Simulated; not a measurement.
Molecular dynamics, with input and output: N (part 2 of 4)

Continued. System: N (Pa-3, 16 atoms in the cell). Method: DFT PBE+D3(BJ), scalar-relativistic, plane waves, PAW; cutoff 420 eV, 2×2×2 k-mesh, Fermi–Dirac smearing of 0.1551 eV. The structure derives from a Materials Project entry. The run did not end well. It belongs to a series of runs on one base structure; here: dynamics (nve) at 1800 K, volume × 1.06. The run did not end well; see the last part.

Geometry of the input (Å; fractional positions):
```
-5.6696  5.6696  0.0000
0.0000  5.6696  -5.6696
-5.6696  0.0000  -5.6696
N  0.5287  0.5287  0.4139
N  0.0287  0.0287  0.9139
N  0.0287  0.9139  0.5287
N  0.5287  0.4139  0.0287
N  0.9139  0.5287  0.5287
N  0.4139  0.0287  0.0287
N  0.5287  0.0287  0.5287
N  0.0287  0.5287  0.0287
N  0.9713  0.9713  0.0861
N  0.4713  0.4713  0.5861
N  0.4713  0.5861  0.9713
N  0.9713  0.0861  0.4713
N  0.5861  0.9713  0.9713
N  0.0861  0.4713  0.4713
N  0.9713  0.4713  0.9713
N  0.4713  0.9713  0.4713
```

**What the program printed, continued**
```
md step    26: t =   104.00 fs  T = 22407400.1 K  F+E_penalty+E_count = -6032.31209770 eV  E_kin = 43445.707724 eV  conserved = 37413.39562635 eV  P_inst = 13639.1055 GPa  (12 SCF iters)
SCF 29 converged in 29 iterations: F = -6050.390278 eV  dr2 = 5.05e-8
md step    27: t =   108.00 fs  T = 23403232.2 K  F+E_penalty+E_count = -6050.39027846 eV  E_kin = 45376.526500 eV  conserved = 39326.13622197 eV  P_inst = 14219.5643 GPa  (29 SCF iters)
SCF 30 converged in 15 iterations: F = -6078.776522 eV  dr2 = 4.01e-8
md step    28: t =   112.00 fs  T = 23339982.4 K  F+E_penalty+E_count = -6078.77652199 eV  E_kin = 45253.891558 eV  conserved = 39175.11503557 eV  P_inst = 14151.6678 GPa  (15 SCF iters)
SCF 31 converged in 18 iterations: F = -6075.707536 eV  dr2 = 9.40e-8
md step    29: t =   116.00 fs  T = 23137105.0 K  F+E_penalty+E_count = -6075.70753649 eV  E_kin = 44860.532489 eV  conserved = 38784.82495259 eV  P_inst = 14026.0939 GPa  (18 SCF iters)
SCF 32 converged in 14 iterations: F = -5897.825801 eV  dr2 = 3.67e-8
md step    30: t =   120.00 fs  T = 25266994.7 K  F+E_penalty+E_count = -5897.82580149 eV  E_kin = 48990.175593 eV  conserved = 43092.34979158 eV  P_inst = 15406.8955 GPa  (14 SCF iters)
SCF 33 converged in 20 iterations: F = -6088.824492 eV  dr2 = 8.11e-8
md step    31: t =   124.00 fs  T = 30726070.1 K  F+E_penalty+E_count = -6088.82449174 eV  E_kin = 59574.776899 eV  conserved = 53485.95240708 eV  P_inst = 18627.5192 GPa  (35 SCF iters)
SCF 34 converged in 13 iterations: F = -5955.408737 eV  dr2 = 1.67e-8
md step    32: t =   128.00 fs  T = 31146168.3 K  F+E_penalty+E_count = -5955.40873698 eV  E_kin = 60389.305137 eV  conserved = 54433.89639970 eV  P_inst = 18954.6551 GPa  (13 SCF iters)
SCF 35 converged in 18 iterations: F = -5333.609012 eV  dr2 = 2.98e-8
md step    33: t =   132.00 fs  T = 68697297.8 K  F+E_penalty+E_count = -5333.60901175 eV  E_kin = 133197.189681 eV  conserved = 127863.58066940 eV  P_inst = 41850.6328 GPa  (18 SCF iters)
SCF 36 converged in 14 iterations: F = -6080.164301 eV  dr2 = 3.01e-8
md step    34: t =   136.00 fs  T = 174076725.0 K  F+E_penalty+E_count = -6080.16430115 eV  E_kin = 337517.359241 eV  conserved = 331437.19493978 eV  P_inst = 105486.4557 GPa  (14 SCF iters)
SCF 37 converged in 14 iterations: F = -5864.051642 eV  dr2 = 1.66e-8
md step    35: t =   140.00 fs  T = 174024789.1 K  F+E_penalty+E_count = -5864.05164228 eV  E_kin = 337416.660828 eV  conserved = 331552.60918564 eV  P_inst = 105557.0600 GPa  (14 SCF iters)
SCF 38 converged in 14 iterations: F = -6078.045878 eV  dr2 = 7.72e-8
md step    36: t =   144.00 fs  T = 178913013.1 K  F+E_penalty+E_count = -6078.04587770 eV  E_kin = 346894.438304 eV  conserved = 340816.39242620 eV  P_inst = 108440.5761 GPa  (14 SCF iters)
SCF 39 converged in 18 iterations: F = -6096.369268 eV  dr2 = 3.63e-8
md step    37: t =   148.00 fs  T = 179367677.0 K  F+E_penalty+E_count = -6096.36926773 eV  E_kin = 347775.985986 eV  conserved = 341679.61671822 eV  P_inst = 108721.9473 GPa  (18 SCF iters)
SCF 40 converged in 16 iterations: F = -6090.385443 eV  dr2 = 4.98e-8
md step    38: t =   152.00 fs  T = 179415622.5 K  F+E_penalty+E_count = -6090.38544326 eV  E_kin = 347868.947662 eV  conserved = 341778.56221846 eV  P_inst = 108726.8320 GPa  (16 SCF iters)
SCF 41 converged in 16 iterations: F = -6061.659481 eV  dr2 = 7.34e-8
md step    39: t =   156.00 fs  T = 179625862.6 K  F+E_penalty+E_count = -6061.65948102 eV  E_kin = 348276.582176 eV  conserved = 342214.92269507 eV  P_inst = 108879.6677 GPa  (16 SCF iters)
SCF 42 converged in 16 iterations: F = -6040.798439 eV  dr2 = 8.85e-8
md step    40: t =   160.00 fs  T = 179265005.3 K  F+E_penalty+E_count = -6040.79843908 eV  E_kin = 347576.915957 eV  conserved = 341536.11751829 eV  P_inst = 108686.5991 GPa  (16 SCF iters)
SCF 43 converged in 15 iterations: F = -6025.153498 eV  dr2 = 1.48e-8
md step    41: t =   164.00 fs  T = 179116931.3 K  F+E_penalty+E_count = -6025.15349760 eV  E_kin = 347289.815244 eV  conserved = 341264.66174679 eV  P_inst = 108592.9435 GPa  (15 SCF iters)
SCF 44 converged in 15 iterations: F = -6084.080634 eV  dr2 = 2.72e-8
md step    42: t =   168.00 fs  T = 179981004.4 K  F+E_penalty+E_count = -6084.08063423 eV  E_kin = 348965.166468 eV  conserved = 342881.08583363 eV  P_inst = 109075.7479 GPa  (15 SCF iters)
SCF 45 converged in 18 iterations: F = -5979.237775 eV  dr2 = 6.88e-8
md step    43: t =   172.00 fs  T = 186035341.5 K  F+E_penalty+E_count = -5979.23777458 eV  E_kin = 360703.920598 eV  conserved = 354724.68282377 eV  P_inst = 112827.8030 GPa  (18 SCF iters)
SCF 46 converged in 20 iterations: F = -6086.115492 eV  dr2 = 5.05e-8
md step    44: t =   176.00 fs  T = 192987656.9 K  F+E_penalty+E_count = -6086.11549185 eV  E_kin = 374183.764911 eV  conserved = 368097.64941927 eV  P_inst = 116949.6864 GPa  (20 SCF iters)
SCF 47 converged in 15 iterations: F = -6068.568385 eV  dr2 = 8.14e-8
md step    45: t =   180.00 fs  T = 193165468.2 K  F+E_penalty+E_count = -6068.56838459 eV  E_kin = 374528.523233 eV  conserved = 368459.95484874 eV  P_inst = 117069.1988 GPa  (15 SCF iters)
SCF 48 converged in 13 iterations: F = -6001.036448 eV  dr2 = 2.06e-8
md step    46: t =   184.00 fs  T = 191815880.4 K  F+E_penalty+E_count = -6001.03644766 eV  E_kin = 371911.807519 eV  conserved = 365910.77107097 eV  P_inst = 116311.0424 GPa  (13 SCF iters)
SCF 49 converged in 17 iterations: F = -6082.699305 eV  dr2 = 7.84e-8
md step    47: t =   188.00 fs  T = 190870824.5 K  F+E_penalty+E_count = -6082.69930535 eV  E_kin = 370079.438586 eV  conserved = 363996.73928036 eV  P_inst = 115668.4533 GPa  (17 SCF iters)
SCF 50 converged in 14 iterations: F = -6087.200613 eV  dr2 = 7.67e-8
md step    48: t =   192.00 fs  T = 190757132.2 K  F+E_penalty+E_count = -6087.20061309 eV  E_kin = 369859.000538 eV  conserved = 363771.79992494 eV  P_inst = 115618.5621 GPa  (14 SCF iters)
SCF 51 converged in 15 iterations: F = -6078.613369 eV  dr2 = 3.89e-8
md step    49: t =   196.00 fs  T = 189417597.0 K  F+E_penalty+E_count = -6078.61336945 eV  E_kin = 367261.775814 eV  conserved = 361183.16244420 eV  P_inst = 114825.5378 GPa  (15 SCF iters)
SCF 52 converged in 13 iterations: F = -6020.332062 eV  dr2 = 9.29e-8
md step    50: t =   200.00 fs  T = 187174919.0 K  F+E_penalty+E_count = -6020.33206195 eV  E_kin = 362913.447460 eV  conserved = 356893.11539785 eV  P_inst = 113485.6126 GPa  (13 SCF iters)
SCF iter   1: F=—  HF=-5879.094758 eV  |F-HF|=—  |Δ(HF+E_count)|=         —  Δρ=3.34e-1  dr2=2.91e2  ethr=3.10e-3  ⟨swp⟩=22.2  Hψ=2745  notcnv=0  defer=1
preconditioner: auto → LDOS  [metal: Δε(μ)=0.086 eV  Ē_g=9.066 eV  σ=0.155 eV  W_gap=0.14  n_scr=58 (ndim 8)  ℏωp=15.8 eV  f_vac=0.269  D(μ)=13.31/eV (n_scr^D=112)  β→1.0]
SCF iter   2: F=—  HF=-5842.200229 eV  |F-HF|=—  |Δ(HF+E_count)|=    3.69e1  Δρ=2.51e-1  dr2=2.56e2  ethr=3.10e-3  ⟨swp⟩=11.0  Hψ=973  notcnv=0  defer=2
SCF iter   3: F=—  HF=-5812.082823 eV  |F-HF|=—  |Δ(HF+E_count)|=    3.01e1  Δρ=1.20e-1  dr2=9.89e1  ethr=3.10e-3  ⟨swp⟩=7.8  Hψ=914  notcnv=0  defer=3
SCF iter   4: F=—  HF=-5809.750118 eV  |F-HF|=—  |Δ(HF+E_count)|=    2.33e0  Δρ=9.01e-2  dr2=5.35e1  ethr=3.10e-3  ⟨swp⟩=8.5  Hψ=697  notcnv=0  defer=2
SCF iter   5: F=—  HF=-5807.507942 eV  |F-HF|=—  |Δ(HF+E_count)|=    2.24e0  Δρ=5.04e-2  dr2=1.65e1  ethr=3.10e-3  ⟨swp⟩=6.0  Hψ=437  notcnv=0  defer=2
SCF iter   6: F=—  HF=-5806.959411 eV  |F-HF|=—  |Δ(HF+E_count)|=   5.49e-1  Δρ=2.21e-2  dr2=3.83e0  ethr=3.10e-3  ⟨swp⟩=4.5  Hψ=469  notcnv=0
SCF iter   7: F=—  HF=-5806.884714 eV  |F-HF|=—  |Δ(HF+E_count)|=   7.47e-2  Δρ=1.21e-2  dr2=1.21e0  ethr=3.10e-3  ⟨swp⟩=2.0  Hψ=276  notcnv=0
SCF iter   8: F=—  HF=-5806.900041 eV  |F-HF|=—  |Δ(HF+E_count)|=   1.53e-2  Δρ=1.66e-2  dr2=2.09e0  ethr=1.51e-3  ⟨swp⟩=2.0  Hψ=240  notcnv=0
SCF iter   9: F=—  HF=-5806.863644 eV  |F-HF|=—  |Δ(HF+E_count)|=   3.64e-2  Δρ=6.09e-3  dr2=2.62e-1  ethr=1.51e-3  ⟨swp⟩=2.0  Hψ=240  notcnv=0
SCF iter  10: F=—  HF=-5806.857561 eV  |F-HF|=—  |Δ(HF+E_count)|=   6.08e-3  Δρ=2.72e-3  dr2=5.22e-2  ethr=3.27e-4  ⟨swp⟩=1.8  Hψ=271  notcnv=0
SCF iter  11: F=—  HF=-5806.856817 eV  |F-HF|=—  |Δ(HF+E_count)|=   7.44e-4  Δρ=1.51e-3  dr2=1.58e-2  ethr=6.53e-5  ⟨swp⟩=2.0  Hψ=236  notcnv=0
SCF iter  12: F=—  HF=-5806.856481 eV  |F-HF|=—  |Δ(HF+E_count)|=   3.37e-4  Δρ=5.03e-4  dr2=1.91e-3  ethr=1.97e-5  ⟨swp⟩=1.0  Hψ=232  notcnv=0
SCF iter  13: F=—  HF=-5806.856451 eV  |F-HF|=—  |Δ(HF+E_count)|=   2.92e-5  Δρ=1.26e-4  dr2=5.98e-5  ethr=2.38e-6  ⟨swp⟩=2.0  Hψ=256  notcnv=0
SCF iter  14: F=—  HF=-5806.856343 eV  |F-HF|=—  |Δ(HF+E_count)|=   1.08e-4  Δρ=4.63e-5  dr2=9.03e-6  ethr=7.48e-8  ⟨swp⟩=2.0  Hψ=322  notcnv=0
SCF iter  15: F=—  HF=-5806.856345 eV  |F-HF|=—  |Δ(HF+E_count)|=   1.97e-6  Δρ=1.84e-5  dr2=1.74e-6  ethr=1.13e-8  ⟨swp⟩=1.2  Hψ=233  notcnv=0
SCF iter  16: F=—  HF=-5806.856345 eV  |F-HF|=—  |Δ(HF+E_count)|=   1.77e-7  Δρ=8.12e-6  dr2=3.07e-7  ethr=2.17e-9  ⟨swp⟩=1.0  Hψ=232  notcnv=0
SCF iter  17: F=-5806.856345 eV  HF=-5806.856345 eV  |F-HF|=6.34e-9  |Δ(HF+E_count)|=   5.89e-8  Δρ=2.87e-6  dr2=2.84e-8  ethr=1.25e-10  ⟨swp⟩=4.0  Hψ=679  notcnv=0
SCF 53 converged in 17 iterations: F = -5806.856345 eV  dr2 = 2.84e-8
  greatest PAW one-centre occupation: 0.924 electrons in one spin orbital (limit 2), on the N atom at site 5 (counted from 0), in its partial waves of l = 1
md step    51: t =   204.00 fs  T = 195294202.0 K  F+E_penalty+E_count = -5806.85634534 eV  E_kin = 378655.925090 eV  conserved = 372849.06874490 eV  P_inst = 118480.4161 GPa  (17 SCF iters)
SCF iter   1: F=—  HF=-6114.010668 eV  |F-HF|=—  |Δ(HF+E_count)|=         —  Δρ=2.06e-1  dr2=1.32e2  ethr=3.10e-3  ⟨swp⟩=17.0  Hψ=2547  notcnv=0
preconditioner: auto → LDOS  [metal: Δε(μ)=0.143 eV  Ē_g=8.805 eV  σ=0.155 eV  W_gap=0.22  n_scr=58 (ndim 8)  ℏωp=16.7 eV  f_vac=0.285  D(μ)=14.20/eV (n_scr^D=112)  β→1.0]
SCF iter   2: F=—  HF=-6206.735393 eV  |F-HF|=—  |Δ(HF+E_count)|=    9.27e1  Δρ=2.50e-1  dr2=3.41e2  ethr=3.10e-3  ⟨swp⟩=10.5  Hψ=1575  notcnv=0  defer=3  recentre
```

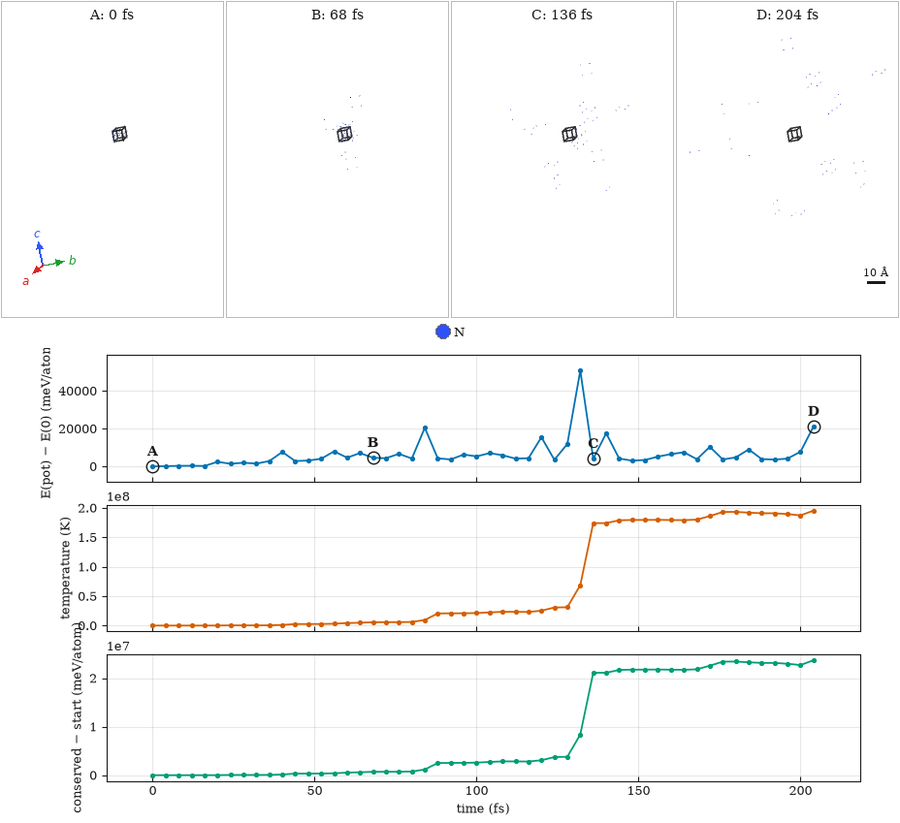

Figure 1. Frames of the molecular dynamics (ball-and-stick, reduced simulation cell, seen slightly off an axis) above the curves, on which the letters mark them. The trajectory kept here has 52 frames over 204 fs. The temperature starts at 1800 K, ranges from 1800 to 195294202 K and averages 137285765 K over the second half. The potential energy ends 21121.7 meV/atom above its first value. The conserved quantity stays within 2.4e+07 meV/atom. With the common drift removed, the root-mean-square displacement is 74.27 Å, and N6 has moved furthest (135.28 Å).

```
Step cancelled. What follows is not a result of the run: it is the report of the last solve that finished, which converged after 17 SCF iterations.
Free energy (F): -5806.856345 eV
Harris-Foulkes:  -5806.856345 eV  (|F-HF|=6.34e-9)
Internal energy: -5805.477577 eV  (E = F + TS)
E sigma→0 (E₀):  -5806.166961 eV
Entropy (-TS):   -1.378768 eV (-86.173 meV/atom)
Fermi energy:    -1.679021 eV
--- Per-component energies (eV) ---
  E_band       = -863.709597
  E_kinetic    = 2017.424970
  E_local      = -7242.202931  (includes V_loc(G=0)·N_el)
  E_nonlocal   = 882.095260
  E_hartree    = 2483.461971
  E_xc         = -905.830455
  E_vxc        = -1143.820391  (∫ρ·V_xc dr)
  E_paw        = -2068.011549  (= ΣΔE_a)
  E_vpaw       = -344.131513  (= ΣTr[D̂ρ^β])
  E_aug_tail   = 0.001525  (compensation charges beyond the density's cutoff)
  E_ewald      = -971.425575
  E_disp       = -0.990792  (pairwise vdW)
  E_smearing   = -1.378768  (= −TS)
  E_closure    = 0.000000  (closes the sum)
  Σ components = -5806.856345   (vs F -5806.856345, Δ=0.00e0)
--- Forces (eV/Å), atoms counted from 1 ---
  atom   1  N      5.80601895    -5.01124520     0.16444600
  atom   2  N      1.09575515     1.32777424     0.43293336
  atom   3  N     -6.72446989    -2.34384514     1.61696719
  atom   4  N     -4.67332156     2.97665078     2.93811214
  atom   5  N      9.33001975    -2.59915557    -3.13203420
  atom   6  N   1300.19063026  -840.64938907   530.10497517
  atom   7  N  -1302.13030420   839.01880772  -531.77294436
  atom   8  N     -9.14188584     2.96693456     2.93121015
  atom   9  N     34.70757826   141.06468337   188.96188453
  atom  10  N      0.29117297     2.07266474    -1.09457704
  atom  11  N      1.04760123     1.23240112    -0.32877033
  atom  12  N    -33.94720226  -138.79779116  -186.65017771
  atom  13  N     -1.61167795    -0.97646897     0.06912851
  atom  14  N      1.69066491    -0.17275904    -0.30632291
  atom  15  N      5.62576084     1.58214180    -3.26556744
  atom  16  N     -1.55633956    -1.69145290    -0.66924527
  max |Σ_I F_I| component: 4.87e-5 eV/Å
--- Stress (GPa, compression-positive) ---
      181.131168    -110.529600      88.710543
     -110.529601     100.216886     -12.083510
       88.710543     -12.083510      74.892635
  P = ⅓ Tr σ = 118.7469 GPa (1187.469 kbar)
--- Band table (eV) ---
  k-point 0: bands = ["-30.2910", "-29.1482", "-27.2172", "-27.1465", "-25.4177", "-21.9715", "-19.6536", "-16.7585", "-15.5494", "-13.8339", "-13.7980", "-13.3496", "-13.2457", "-13.1330", "-12.9965", "-12.8067", "-12.5438", "-10.6455", "-9.8401", "-8.6004", "-8.4546", "-8.0688", "-6.9586", "-6.3523", "-6.3192", "-5.9088", "-5.8238", "-4.7648", "-4.4281", "-3.5629", "-3.3892", "-2.7359", "-2.7227", "-2.4850", "-2.3902", "-2.3410", "-2.0216", "-1.9370", "-1.8253", "-1.7851", "-1.5768", "-1.4686", "-1.3933", "-1.2796", "-1.2085", "-1.1094", "-1.0621", "-0.8548", "-0.7120", "-0.3449", "-0.0052", "1.2415", "1.7751", "2.0515", "2.5390", "4.0103", "4.6923", "5.3236"]
  k-point 1: bands = ["-30.2909", "-29.1481", "-27.2171", "-27.1464", "-25.4176", "-21.9718", "-19.6533", "-16.7534", "-15.5568", "-13.8604", "-13.7627", "-13.3525", "-13.2593", "-13.1259", "-12.9956", "-12.8064", "-12.5394", "-10.6840", "-9.7787", "-8.6008", "-8.4680", "-8.0753", "-6.9510", "-6.3717", "-6.3513", "-5.8920", "-5.8160", "-4.7583", "-4.4406", "-3.5110", "-3.3125", "-2.7787", "-2.6742", "-2.4946", "-2.4131", "-2.2992", "-2.0986", "-2.0097", "-1.8779", "-1.6865", "-1.5980", "-1.4433", "-1.3941", "-1.3518", "-1.2783", "-1.1871", "-1.0347", "-0.8147", "-0.6669", "-0.2761", "0.0080", "1.2106", "1.7285", "2.1619", "2.4837", "3.9982", "5.0308", "5.1607"]
  k-point 2: bands = ["-30.2909", "-29.1481", "-27.2172", "-27.1464", "-25.4177", "-21.9715", "-19.6532", "-16.7583", "-15.5491", "-13.9297", "-13.6902", "-13.3412", "-13.2451", "-13.1235", "-13.0029", "-12.8319", "-12.5441", "-10.6539", "-9.8342", "-8.6037", "-8.4393", "-8.0643", "-6.9868", "-6.3543", "-6.3187", "-5.8901", "-5.8157", "-4.7476", "-4.4192", "-3.5340", "-3.4253", "-2.8544", "-2.6833", "-2.4805", "-2.3911", "-2.2757", "-2.0266", "-1.9397", "-1.8658", "-1.7051", "-1.5944", "-1.4982", "-1.4147", "-1.3229", "-1.2269", "-1.1098", "-1.0598", "-0.8422", "-0.6813", "-0.3775", "0.0548", "1.2452", "1.7750", "2.0494", "2.5322", "3.9939", "4.8869", "5.2356"]
  k-point 3: bands = ["-30.2909", "-29.1480", "-27.2171", "-27.1465", "-25.4176", "-21.9718", "-19.6532", "-16.7531", "-15.5563", "-13.8940", "-13.7370", "-13.3484", "-13.2370", "-13.1142", "-13.0015", "-12.8273", "-12.5471", "-10.6915", "-9.7624", "-8.5970", "-8.4580", "-8.0795", "-6.9942", "-6.3658", "-6.3508", "-5.8720", "-5.8145", "-4.7500", "-4.4305", "-3.5365", "-3.2851", "-2.8088", "-2.6693", "-2.5439", "-2.4678", "-2.2450", "-2.0614", "-2.0060", "-1.8476", "-1.7750", "-1.5735", "-1.4648", "-1.4033", "-1.3459", "-1.2213", "-1.1776", "-1.0028", "-0.8098", "-0.7059", "-0.2594", "0.0506", "1.2054", "1.7123", "2.1535", "2.4601", "4.0050", "4.9159", "5.1877"]
End of that report.
Error: SIGTERM received: cancelled by the caller after 2 completed SCF iterations
```

**Trajectory as extended XYZ (Å, eV, eV/Å), 26 of the 52 frames kept, from step=0 to step=51**
```
16
Lattice="-5.6696 5.6696 0.0000 0.0000 5.6696 -5.6696 -5.6696 0.0000 -5.6696" Properties=species:S:1:pos:R:3:forces:R:3 step=0 time_fs=0.0 energy=-6144.80409 temperature=1800.0 pressure_GPa=-3.27
N    -5.3442    5.9950   -5.3442   -1.9153  -1.9153  -1.9153
N    -5.3442    0.3254   -5.3442   -1.9153  -1.9153  -1.9153
N    -3.1602    5.3442   -8.1789    1.9153   1.9153  -1.9153
N    -3.1602    5.3442   -2.5094    1.9153   1.9153  -1.9153
N    -8.1789    8.1789   -5.9950   -1.9153   1.9153   1.9153
N    -2.5094    2.5094   -0.3254   -1.9153   1.9153   1.9153
N    -5.9950    3.1602   -3.1602    1.9153  -1.9153   1.9153
N    -0.3254    3.1602   -3.1602    1.9153  -1.9153   1.9153
N    -5.9950   11.0137   -5.9950    1.9153   1.9153   1.9153
N    -5.9950    5.3442   -5.9950    1.9153   1.9153   1.9153
N    -8.1789    5.9950   -8.8298   -1.9153  -1.9153   1.9153
N    -8.1789    5.9950   -3.1602   -1.9153  -1.9153   1.9153
N    -8.8298    8.8298  -11.0137    1.9153  -1.9153  -1.9153
N    -3.1602    3.1602   -5.3442    1.9153  -1.9153  -1.9153
N   -11.0137    8.1789   -8.1789   -1.9153   1.9153  -1.9153
N    -5.3442    8.1789   -8.1789   -1.9153   1.9153  -1.9153
```

The PBE+D3(BJ) dynamics run behind this (16 atoms in its input) was stopped at its time limit after 2.7 min of wall time on 4 threads (processor not recorded). Command: `dft run input.yaml --threads 4 --pin off --max-ram 5120MiB --backend cpu --events-out ev --progress --plain --runs-dir out`. The program was a development build.
